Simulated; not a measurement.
## Electronic structure of BH5N2···H2S in real space

Input

```
crystal:
  periodic: [false, false, false]
  atoms:
    - { symbol: B, position_ang: [0.0, 0.0, 0.0] }
    - { symbol: H, position_ang: [0.0, 0.0, 1.54] }
    - { symbol: "N", position_ang: [1.3423, 0.0, -0.775] }
    - { symbol: H, position_ang: [1.8089, -0.9179, -1.0268] }
    - { symbol: H, position_ang: [1.7937, 0.9179, -1.0532] }
    - { symbol: "N", position_ang: [-1.3423, 0.0, -0.775] }
    - { symbol: H, position_ang: [-2.0112, -0.8164, -0.6764] }
    - { symbol: H, position_ang: [-1.5914, 0.8164, -1.4036] }
    - { symbol: S, position_ang: [-0.2739, 2.0601, 0.6906] }
    - { symbol: H, position_ang: [-1.575, 2.4834, 0.394] }
    - { symbol: H, position_ang: [-0.1153, 0.8675, 1.6662] }
basis:
  gaussian: { orbitals: def2-SVP }
hamiltonian:
  xc: pbe
  dispersion: d4
relax:
  f_tol: 0.15
  max_steps: 25
  restrain:
    - { distance: [0, 8], at: 3.09, k: 30.0 }
    - { distance: [10, 1], at: 1.86, k: 30.0 }
    - { distance: [0, 1], at: 1.19, k: 30.0 }
    - { distance: [10, 8], at: 1.4, k: 30.0 }
output:
  orbitals: {}
```

Command:

```sh
dft run input.yaml --threads 2 --pin off --max-ram 3072MiB --backend cpu --events-out ev --progress --plain --runs-dir out
```

The fields are those of the run's last geometry, not of the input's.

Not at a stationary point (largest force 0.6 eV/Å).

The calculation used RKS PBE-D4/def2-SVP.

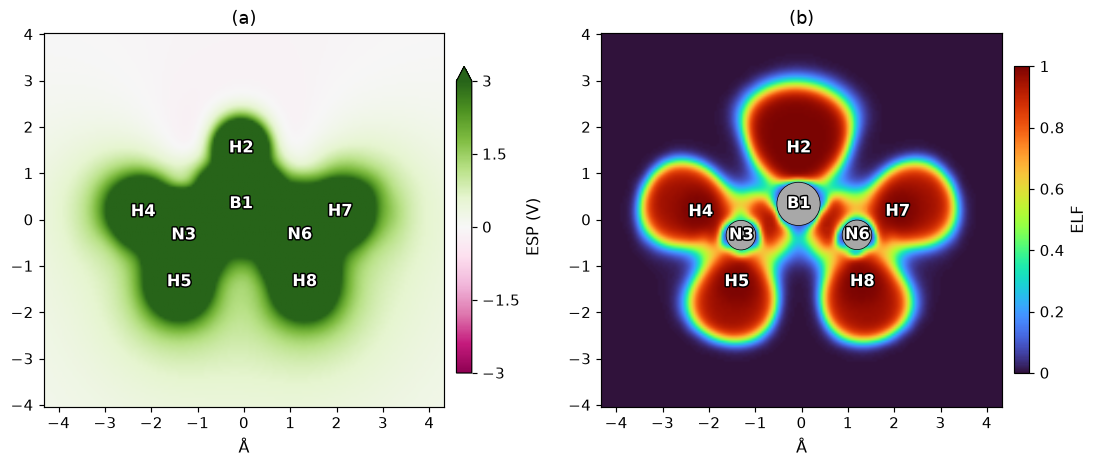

Figure 1. (a) electrostatic potential; (b) electron localisation function on the plane of atoms N3, B1 and N6. Grey discs cover the atomic cores in the ELF map.

What does the map show?

The plane passes through B, H and N nuclei.
B–N (1.41 Å): the ELF peaks at about 0.95 between the atoms, as expected for a short, strongly polar bond.
N–H (1.02 Å): the ELF climbs to about 1 towards the hydrogen, as it does in any bond to H (an ordinary covalent bond to hydrogen).
B–H (1.20 Å): the ELF climbs to about 1 towards the hydrogen (an ordinary covalent bond to hydrogen).
The potential has no marked negative region in this plane.

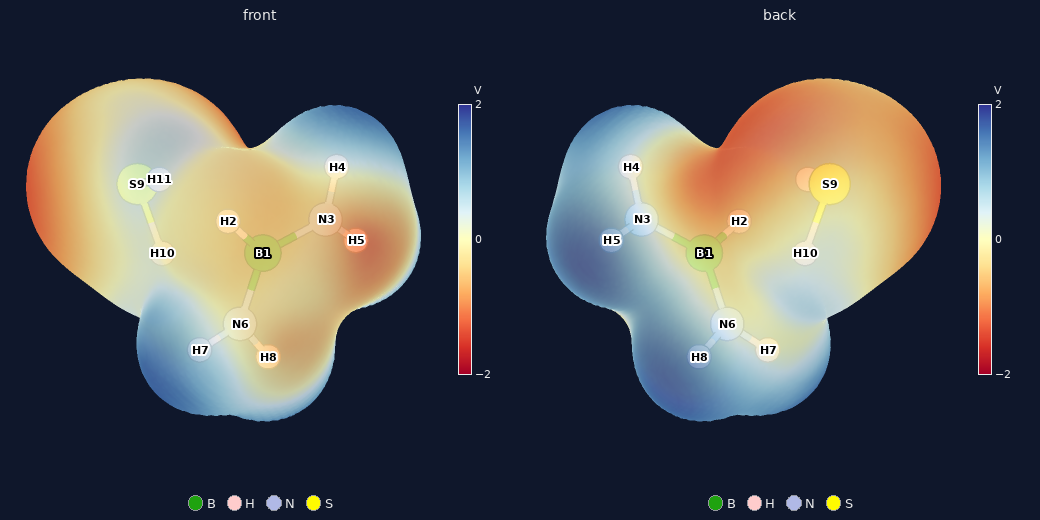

Figure 2. The electrostatic potential painted on the density surface at 0.002 e/bohr³, seen from the front and from behind; the colour scale runs from red (negative) to blue (positive).

Which sites attract a positive test charge, and which a negative one?

A positive charge is drawn to the negative regions and a negative charge to the positive ones. The most negative region (about −1.3 V) lies over S9, the most positive (about +1.7 V) over H5 and H8.

Cost: the PBE-D4/def2-SVP relaxation behind this (11 atoms in its input) took 29 s on 2 threads of Arm Neoverse V1, with a peak memory of 0.13 GiB. The host was shared, so the time is rough. The program was a development build.
